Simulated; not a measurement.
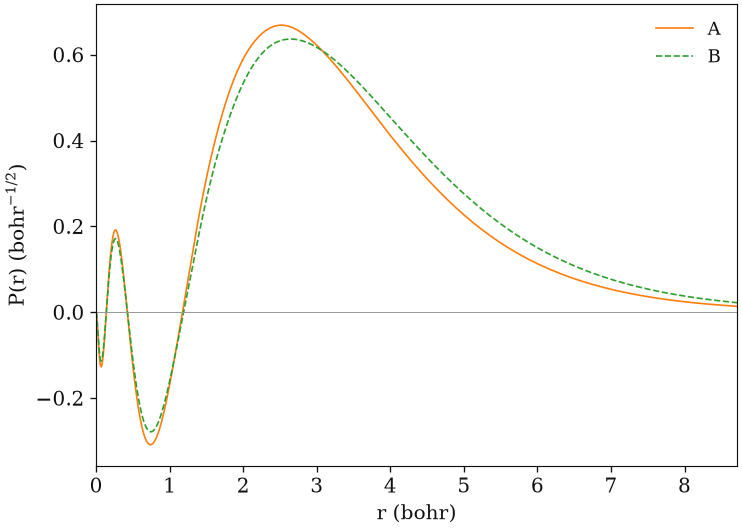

The cadmium ion Cd⁺ was computed in two configurations: [Kr] 4d8 5s1 5p2 (high spin); [Kr] 4d9 5p2 (high spin). Method: non-relativistic Kohn-Sham, SCAN, spin-polarised, spherical densities, point nucleus; computed with the in-house radial solver.

The plot shows P(r) = r R(r) of the 5p up orbital in both runs.

**Assign A and B.**

A is [Kr] 4d8 5s1 5p2 (high spin) (⟨r⟩ = 2.90 bohr, eigenvalue −11.7 eV); B is [Kr] 4d9 5p2 (high spin) (⟨r⟩ = 3.11 bohr, eigenvalue −10.4 eV). The orbital is smaller where the other electrons screen the nucleus less.

Run times: of two timed runs behind this, the shorter took 0.15 s of wall time and the longer 0.24 s, on one thread (processor not recorded).
